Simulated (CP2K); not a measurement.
**MNDOD run of CdSi2NH6F (SMILES [F][Cd][N]([SiH3])[SiH3])**

What is the vertical ionisation energy of CdSi2NH6F at MNDOD? 

The calculation is run with CP2K 2026.2.

3 further runs of the same task are left out: 3 set aside as unsound or not needed.

### Step 1. The structure to begin with

CdSi2NH6F has 11 atoms, charge 0, and is taken as a singlet. As SMILES, `[F][Cd][N]([SiH3])[SiH3]`. The shape comes from a force field and isn't a relaxed structure.

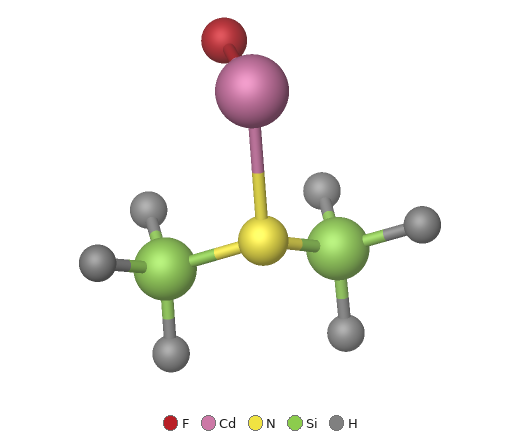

Viewed from a chosen angle; fluorine red, cadmium pink, nitrogen yellow, silicon green, hydrogen grey.

### Step 2. Energy and gradient at MNDOD

Input file calc.inp:

```
&GLOBAL
   PROJECT_NAME calc
   RUN_TYPE ENERGY_FORCE
   PRINT_LEVEL MEDIUM
&END GLOBAL
&FORCE_EVAL
   METHOD QUICKSTEP
   &DFT
      CHARGE 0
      MULTIPLICITY 1
      ! Quickstep
      &QS
         METHOD MNDOD
         EPS_DEFAULT 1.0E-10
         &SE
            &COULOMB
               CUTOFF [angstrom] 50
               RC_RANGE [angstrom] 0
            &END COULOMB
            &EXCHANGE
               CUTOFF [angstrom] 50
               RC_RANGE [angstrom] 0
            &END EXCHANGE
         &END SE
      &END QS
      &POISSON
         PERIODIC NONE
         POISSON_SOLVER ANALYTIC
      &END POISSON
      &SCF
         SCF_GUESS ATOMIC
         EPS_SCF 1.0E-07
         MAX_SCF 30
         &OT ON
            MINIMIZER CG
            PRECONDITIONER FULL_ALL
         &END OT
         &OUTER_SCF
            EPS_SCF 1.0E-07
            MAX_SCF 10
         &END OUTER_SCF
      &END SCF
      ! extra output
      &PRINT
         &MOMENTS
            PERIODIC F
            REFERENCE COM
            MAX_MOMENT 1
         &END MOMENTS
         &MO_CUBES
            NLUMO 5
            NHOMO -1
            WRITE_CUBE F
         &END MO_CUBES
         &HIRSHFELD OFF
         &END HIRSHFELD
      &END PRINT
   &END DFT
   &SUBSYS
      ! box in angstrom
      &CELL
         ABC [angstrom] 21.3 19.9 20.3
         PERIODIC NONE
      &END CELL
      &COORD
         UNIT bohr
         F     -0.4369047    -4.7178902     3.0492621
         Cd    -0.0629279    -1.3670279     5.0914891
         N      0.1298242     1.3759096     1.0754431
         Si    -2.5078555     1.0658055    -0.7163952
         Si     2.7652362     0.3386389    -0.8825021
         H     -4.8150222     1.8897261     0.8244875
         H     -2.4511638     2.6361679    -2.9806650
         H     -2.9277527    -1.5817008    -1.4511207
         H      5.1459132     0.6160507     0.6498768
         H      2.9086665     1.9415046    -3.0830882
         H      2.3757637    -2.3048990    -1.5378591
      &END COORD
      &TOPOLOGY
         &CENTER_COORDINATES
         &END CENTER_COORDINATES
      &END TOPOLOGY
   &END SUBSYS
   &PRINT
      &FORCES ON
      &END FORCES
   &END PRINT
&END FORCE_EVAL
```

The run is started by

```bash
$ OMP_NUM_THREADS=1 cp2k.psmp calc.inp > calc.out
```

What it wrote:

```text
CP2K| version string:                                       CP2K version 2026.2
 CP2K| Input file name                                                  calc.inp

 GLOBAL| Basis set file name                                           BASIS_SET
 GLOBAL| Potential file name                                           POTENTIAL
 GLOBAL| Coordinate file name                                      __STD_INPUT__
 GLOBAL| Method name                                                        CP2K
 GLOBAL| Project name                                                       calc
 GLOBAL| Run type                                                   ENERGY_FORCE
 GLOBAL| FFT library                                                       FFTW3
 GLOBAL| Diagonalization library                                       ScaLAPACK
 GLOBAL| Global print level                                               MEDIUM
 GLOBAL| Total number of message passing processes                             1
 GLOBAL| Number of threads for this process                                    1
 GLOBAL| CPU model name                                                  UNKNOWN

 CELL| Volume [angstrom^3]:                                          8604.561000
 CELL| Vector a [angstrom]:      21.300     0.000     0.000   |a| =    21.300000
 CELL| Vector b [angstrom]:       0.000    19.900     0.000   |b| =    19.900000
 CELL| Vector c [angstrom]:       0.000     0.000    20.300   |c| =    20.300000
 CELL| Angle (b,c), alpha [degree]:                                    90.000000
 CELL| Angle (a,c), beta  [degree]:                                    90.000000
 CELL| Angle (a,b), gamma [degree]:                                    90.000000
 CELL| Numerically orthorhombic:                                             YES
 CELL| Periodicity                                                          NONE

 GENERATE|  Preliminary Number of Bonds generated:                             0
 GENERATE|  Achieved consistency in connectivity generation.

                                   2008 - 2015

 SEMIEMPIRICAL|                             Coulomb Integral cutoff/taper values
 SEMIEMPIRICAL| Cutoff [a.u.]                                             94.486
 SEMIEMPIRICAL| Taper  [a.u.]                                             94.486
 SEMIEMPIRICAL| Range  [a.u.]                                              0.000

 SEMIEMPIRICAL|                            Exchange Integral cutoff/taper values
 SEMIEMPIRICAL| Cutoff [a.u.]                                             94.486
 SEMIEMPIRICAL| Taper  [a.u.]                                             94.486
 SEMIEMPIRICAL| Range  [a.u.]                                              0.000

 ATOMIC KIND INFORMATION

  1. Atomic kind: F                                     Number of atoms:       1

     Orbital Basis Set                                           Fluorine_STO-6G

       Number of orbital shell sets:                                           2
       Number of orbital shells:                                               2
       Number of primitive Cartesian functions:                               12
       Number of Cartesian basis functions:                                    4
       Number of spherical basis functions:                                    4
       Norm type:                                                              2

     AE Potential information for                                       Fluorine
       Gaussian exponent of the core charge distribution:               3.858025
       Electronic configuration (s p d ...):                       2   5   0   0

  2. Atomic kind: Cd                                    Number of atoms:       1

     Orbital Basis Set                                            Cadmium_STO-6G

       Number of orbital shell sets:                                           2
       Number of orbital shells:                                               2
       Number of primitive Cartesian functions:                               12
       Number of Cartesian basis functions:                                    4
       Number of spherical basis functions:                                    4
       Norm type:                                                              2

     AE Potential information for                                        Cadmium
       Gaussian exponent of the core charge distribution:               0.913075
       Electronic configuration (s p d ...):                       2   0   0   0

  3. Atomic kind: N                                     Number of atoms:       1

     Orbital Basis Set                                           Nitrogen_STO-6G

       Number of orbital shell sets:                                           2
       Number of orbital shells:                                               2
       Number of primitive Cartesian functions:                               12
       Number of Cartesian basis functions:                                    4
       Number of spherical basis functions:                                    4
       Norm type:                                                              2

     AE Potential information for                                       Nitrogen
       Gaussian exponent of the core charge distribution:               3.555556
       Electronic configuration (s p d ...):                       2   3   0   0

  4. Atomic kind: Si                                    Number of atoms:       2

     Orbital Basis Set                                            Silicon_STO-6G

       Number of orbital shell sets:                                           3
       Number of orbital shells:                                               3
       Number of primitive Cartesian functions:                               18
       Number of Cartesian basis functions:                                   10
       Number of spherical basis functions:                                    9
       Norm type:                                                              2

     AE Potential information for                                        Silicon
       Gaussian exponent of the core charge distribution:               1.623245
       Electronic configuration (s p d ...):                       2   2   0   0

  5. Atomic kind: H                                     Number of atoms:       6

     Orbital Basis Set                                           Hydrogen_STO-6G

       Number of orbital shell sets:                                           1
       Number of orbital shells:                                               1
       Number of primitive Cartesian functions:                                6
       Number of Cartesian basis functions:                                    1
       Number of spherical basis functions:                                    1
       Norm type:                                                              2

     AE Potential information for                                       Hydrogen
       Gaussian exponent of the core charge distribution:              12.500000
       Electronic configuration (s p d ...):                       1   0   0   0

 MOLECULE KIND INFORMATION

 All atoms are their own molecule, skipping detailed information

 TOTAL NUMBERS AND MAXIMUM NUMBERS

  Total number of            - Atomic kinds:                                   5
                             - Atoms:                                         11
                             - Shell sets:                                    18
                             - Shells:                                        18
                             - Primitive Cartesian functions:                108
                             - Cartesian basis functions:                     38
                             - Spherical basis functions:                     36

  Maximum angular momentum of the orbital basis functions:                     2

 MODULE QUICKSTEP: ATOMIC COORDINATES IN ANGSTROM

   Atom Kind Element         X             Y             Z       Z(eff)     Mass
      1    1 F     9     10.331250      8.004200     11.232200   7.0000  18.9984
      2    2 Cd   48     10.529150      9.777400     12.312900   2.0000 112.4110
      3    3 N     7     10.631150     11.228900     10.187700   5.0000  14.0067
[... 7 lines of this table left out ...]
     11    5 H     1     11.819650      9.281100      8.804800   1.0000   1.0079

 SCF PARAMETERS         Density guess:                                    ATOMIC
                        --------------------------------------------------------
                        max_scf:                                              30
                        max_scf_history:                                       0
                        max_diis:                                              4
                        --------------------------------------------------------
                        eps_scf:                                        1.00E-07
                        eps_scf_history:                                0.00E+00
                        eps_diis:                                       0.00E+00
                        eps_eigval:                                     1.00E-05
                        --------------------------------------------------------
                        level_shift [a.u.]:                             0.000000
                        --------------------------------------------------------
                        Outer loop SCF in use
                        No variables optimised in outer loop
                        eps_scf                                         1.00E-07
                        max_scf                                               10
                        No outer loop optimization
                        step_size                                       5.00E-01

 PW_GRID| Information for grid number                                          1
 PW_GRID| Cutoff [a.u.]                                                      1.0
 PW_GRID| spherical cutoff:                                                   NO
 PW_GRID|   Bounds   1            -10       9                Points:          20
 PW_GRID|   Bounds   2             -9       8                Points:          18
 PW_GRID|   Bounds   3             -9       8                Points:          18
 PW_GRID| Volume element (a.u.^3)   8.961         Volume (a.u.^3)     58066.4566
 PW_GRID| Grid span                                                    FULLSPACE

 POISSON| Solver                                                        ANALYTIC
 POISSON| Periodicity                                                       NONE

 Extrapolation method: initial_guess

 Number of electrons:                                                         28
 Number of occupied orbitals:                                                 14
 Number of molecular orbitals:                                                14

 Number of orbital functions:                                                 36
 Number of independent orbital functions:                                     36

 SCF WAVEFUNCTION OPTIMIZATION

  ----------------------------------- OT ---------------------------------------
  Minimizer      : CG                  : conjugate gradient
  Preconditioner : FULL_ALL            : diagonalization, state selective
  Precond_solver : DEFAULT
  Line search    : 2PNT                : 2 energies, one gradient
  stepsize       :    0.15000000                  energy_gap     :    0.08000000
  eps_taylor     :   0.10000E-15                  max_taylor     :             4
  ----------------------------------- OT ---------------------------------------

  Step     Update method      Time    Convergence         Total energy    Change
  ------------------------------------------------------------------------------
     1 OT CG       0.15E+00    0.0     0.30687902       -29.9800955614 -3.00E+01
     - OT LS       0.13E+00    0.0                      -33.1307773089
     2 OT CG       0.13E+00    0.0     0.16488396       -33.0938227828 -3.11E+00
[... 55 lines of this table left out ...]
    30 OT CG       0.21E+00    0.0     0.00001846       -35.6069877648 -2.65E-08

  Leaving inner SCF loop after reaching    30 steps.

  Core-core repulsion energy [eV]:                           1598.33943758952501
  Core Hamiltonian energy [eV]:                             -1570.81564310508111
  Two-electron integral energy [eV]:                        -1992.87841305690586
  Electronic energy [eV]:                                   -2567.25484963353392

  Total energy [eV]:                                         -968.91541204400914

  Atomic reference energy [eV]:                               970.18084810112271
  Heat of formation [kcal/mol]:                                29.18165103533537

  outer SCF iter =    1 RMS gradient =   0.18E-04 energy =        -35.6069877648

  ----------------------------------- OT ---------------------------------------
  Minimizer      : CG                  : conjugate gradient
  Preconditioner : FULL_ALL            : diagonalization, state selective
  Precond_solver : DEFAULT
  Line search    : 2PNT                : 2 energies, one gradient
  stepsize       :    0.15000000                  energy_gap     :    0.08000000
  eps_taylor     :   0.10000E-15                  max_taylor     :             4
  ----------------------------------- OT ---------------------------------------

  Step     Update method      Time    Convergence         Total energy    Change
  ------------------------------------------------------------------------------
     1 OT CG       0.15E+00    0.0     0.00001367       -35.6069877767 -1.19E-08
     - OT LS       0.35E+00    0.0                      -35.6069877878
     2 OT CG       0.35E+00    0.0     0.00000321       -35.6069877930 -1.63E-08
[... 5 lines of this table left out ...]
     5 OT CG       0.32E+00    0.0     0.00000007       -35.6069877944 -8.84E-12

  *** SCF run converged in     5 steps ***

  Core-core repulsion energy [eV]:                           1598.33943758952501
  Core Hamiltonian energy [eV]:                             -1570.81757037160901
  Two-electron integral energy [eV]:                        -1992.87456013409269
  Electronic energy [eV]:                                   -2567.25485043865547

  Total energy [eV]:                                         -968.91541284913046

  Atomic reference energy [eV]:                               970.18084810112271
  Heat of formation [kcal/mol]:                                29.18163246879390

  outer SCF iter =    2 RMS gradient =   0.75E-07 energy =        -35.6069877944
  outer SCF loop converged in   2 iterations or   68 steps

 POPULATION ANALYSIS

  # Atom   Element   Kind        Atomic population                    Net charge
       1      F         1                 7.441527                     -0.441527
       2      Cd        2                 1.123998                      0.876002
       3      N         3                 5.739063                     -0.739063
[... 7 lines of this table left out ...]
      11      H         5                 1.268978                     -0.268978
 # Total charge                          28.000000                      0.000000

 SE_DIPOLE| Dipole type                                             non-periodic
 SE_DIPOLE| Moment [a.u.]          -0.50766045      -0.26232664      -3.56642762
 SE_DIPOLE| Moment [Debye]         -1.29034404      -0.66676774      -9.06495395
 SE_DIPOLE| Derivative [a.u.]       0.00000000       0.00000000       0.00000000

 *** WARNING in qs_scf_post_se.F:140 :: Printing of MO cube files not ***
 *** implemented for Semi-Empirical method.                           ***

 ENERGY| Total FORCE_EVAL ( QS ) energy [hartree]            -35.606987794400382

 FORCES| Atomic forces [hartree/bohr]
 FORCES|   Atom     x               y               z               |f|
 FORCES|      1  5.12003554E-03  3.76195767E-02  4.17057851E-02   5.63987573E-02
 FORCES|      2 -4.02128553E-03 -1.25956107E-02 -9.36147742E-02   9.45438845E-02
 FORCES|      3  4.95530572E-02 -3.58667513E-02  4.18572533E-02   7.41212451E-02
[... 8 lines of this table left out ...]
 FORCES| Sum     3.12250226E-16  3.33066907E-16 -8.32667268E-17
 FORCES| Total atomic force                                       4.64076627E-16

 MEMORY| Estimated peak process memory [MiB]                                 139

 -------------------------------------------------------------------------------
 ----                             MULTIGRID INFO                            ----
 -------------------------------------------------------------------------------
 total grid count     :          3660              cutoff [a.u.]            1.00

 -------------------------------------------------------------------------------
 -                                                                             -
 -                                T I M I N G                                  -
 -                                                                             -
 -------------------------------------------------------------------------------
 SUBROUTINE                       CALLS  ASD         SELF TIME        TOTAL TIME
                                MAXIMUM       AVERAGE  MAXIMUM  AVERAGE  MAXIMUM
 CP2K                                 1  1.0    0.004    0.004    0.655    0.655
 qs_forces                            1  2.0    0.000    0.000    0.643    0.643
 qs_energies                          1  3.0    0.000    0.000    0.637    0.637
 scf_env_do_scf                       1  4.0    0.000    0.000    0.632    0.632
 scf_env_do_scf_inner_loop           68  5.0    0.005    0.005    0.614    0.614
 qs_scf_new_mos                      68  6.0    0.001    0.001    0.537    0.537
 qs_scf_loop_do_ot                   68  7.0    0.001    0.001    0.536    0.536
 ot_scf_mini                         68  8.0    0.001    0.001    0.498    0.498
 dbcsr_multiply_generic             937 11.0    0.029    0.029    0.458    0.458
 ot_mini                             68  9.0    0.000    0.000    0.253    0.253
 qs_ot_get_derivative                35 10.0    0.000    0.000    0.205    0.205
 make_m2s                          1874 12.0    0.015    0.015    0.187    0.187
 qs_ot_get_p                         70  8.9    0.000    0.000    0.178    0.178
 qs_ot_get_derivative_diag           29 11.0    0.001    0.001    0.142    0.142
 multiply_cannon                    937 12.0    0.077    0.077    0.133    0.133
 -------------------------------------------------------------------------------

 -------------------------------------------------------------------------------
```

Run time: 1.1 s. Hardware: 1 thread of Arm Neoverse N1, shared host; peak memory 0.14 GiB.

(Continued in part 2 of 2.)
